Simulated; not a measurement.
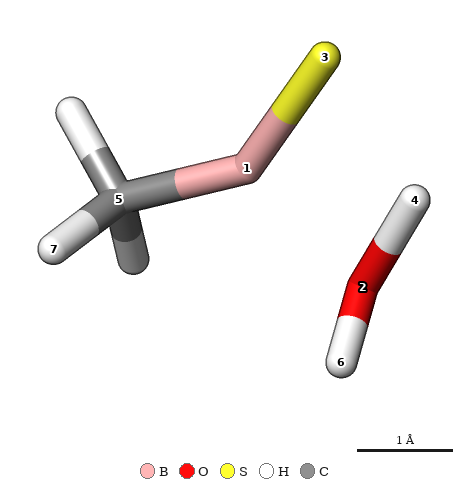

This is the input geometry for a constrained relaxation of CH$_{5}$BOS. The picture is a stick view, seen at a tilt.

The reaction that was planned forms O2–H4 and breaks B1–O2, S3–H4 (atoms numbered from 1 in input order).

Computed with an electronic-structure code, RKS PBE0-D4/def2-SVP.

Input file:
```yaml
crystal:
  periodic: [false, false, false]
  atoms:
    - {symbol: B, position_ang: [-0.268200, -0.356700, -0.233300]}
    - {symbol: O, position_ang: [0.455300, -0.914700, 1.256900]}
    - {symbol: S, position_ang: [-0.711700, -1.854700, -0.904000]}
    - {symbol: H, position_ang: [0.114400, -2.001200, 0.680600]}
    - {symbol: C, position_ang: [-0.254900, 1.182400, -0.476900]}
    - {symbol: H, position_ang: [1.405500, -0.785900, 1.313000]}
    - {symbol: H, position_ang: [0.674800, 1.502500, -0.948700]}
    - {symbol: H, position_ang: [-1.064200, 1.485400, -1.137400]}
    - {symbol: H, position_ang: [-0.350800, 1.743000, 0.449900]}
basis:
  gaussian: {orbitals: def2-SVP}
hamiltonian: {xc: pbe0, dispersion: d4}
relax: {f_tol: 0.08, max_steps: 120, escape_saddle: false, constraints: [{distance: [1, 3]}, {distance: [0, 1]}, {distance: [2, 3]}]}
```

### Where does the constrained relaxation end?

H7 moves most after the best rigid fit: 0.30 Å. Largest moves by element: H 0.30 Å, S 0.19 Å, O 0.11 Å, B 0.04 Å, C 0.03 Å. Near-neighbour distances that change, for instance: O2–S3 2.630 → 2.692 Å, B1–S3 1.700 → 1.719 Å, C5–H7 1.091 → 1.103 Å, B1–C5 1.558 → 1.549 Å. Bond angles that change, for instance: H4–O2–H6 113.9° → 109.0°. Among other motions, groups turn about B1–C5 by about 25°. The optimiser took 7 steps. The run took of the order of 21 core-seconds on a shared host.

Final geometry:

```xyz
9

B    -0.2906   -0.3645   -0.2073
O     0.5513   -0.8614    1.2418
S    -0.8734   -1.8649   -0.8104
H     0.1052   -1.9227    0.6909
C    -0.2619    1.1633   -0.4604
H     1.5071   -0.8049    1.0901
H     0.7659    1.5108   -0.6586
H    -0.8890    1.4404   -1.3189
H    -0.6144    1.7039    0.4328
```

The end point in the same view:

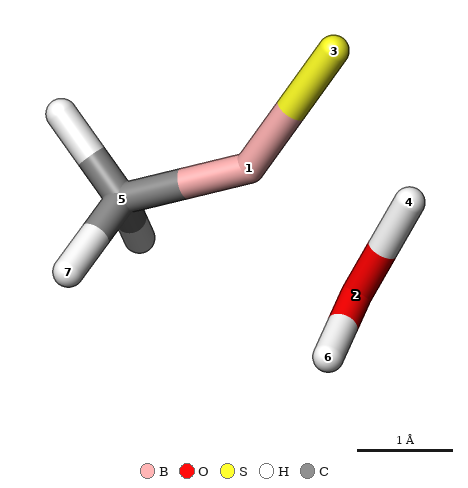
